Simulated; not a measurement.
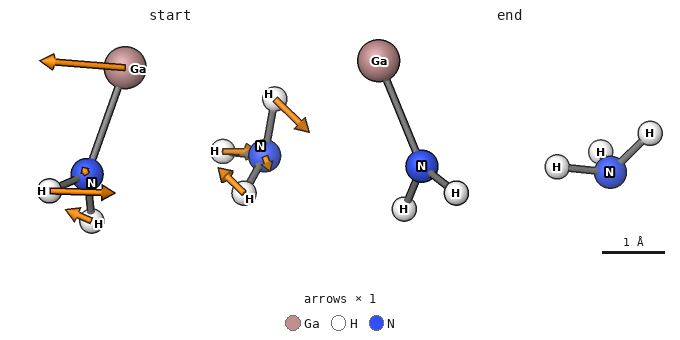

The structure of GaN₂H₅ before (left) and after (right) a relaxation, at one scale. The orange arrows give the displacements, at their true length.

The picture is a ball-and-stick view, seen at a tilt.

The run was meant to prepare an end point of a later path (reaction) calculation, from a guessed geometry; whether the relaxed structure still is that end point isn't judged here.

The calculation used RHF/def2-SVP. Settings: no spin polarisation; force threshold 0.03 eV/Å; at most 50 steps.

**What changed between the two?**

The largest move after the best rigid fit is that of the Ga atom, 1.47 Å. Largest moves by element: Ga 1.47 Å, H 1.10 Å, N 0.29 Å. Near-neighbour distances that change, for instance: H–N 1.026 → 1.006 Å. Bond angles that change, for instance: H–N–H 109.7° → 107.1°, Ga–N–H 127.5° → 125.1°, Ga–N–H 122.8° → 124.9°. The energy falls by 3.06 kcal/mol in 21 accepted moves (24 points after the start). Largest force component: 0.97 eV/Å at the start, 0.028 eV/Å at the end. The line search rejected the trial steps at points 7, 10, 21 of the run, counted from 0. The forces were under the threshold at step 15 (counted from 0), but the run went on from there.

Limits of the set-up: the start holds two separate molecules, 2.6 Å apart at their closest, whose relative position is a soft coordinate and is computed without a dispersion correction; Hartree-Fock leaves out electron correlation.

Timing: the run behind this (8 atoms in its input) needed 31 s (wall time) on one thread of Intel Xeon Platinum 8488C (Sapphire Rapids), with a peak memory of 0.18 GiB. The command was `dft run input.yaml --threads 1 --pin off --max-ram 2048MiB --backend cpu --events-out ev --progress --plain --runs-dir out`. The host was shared with other jobs. The program was a development build.
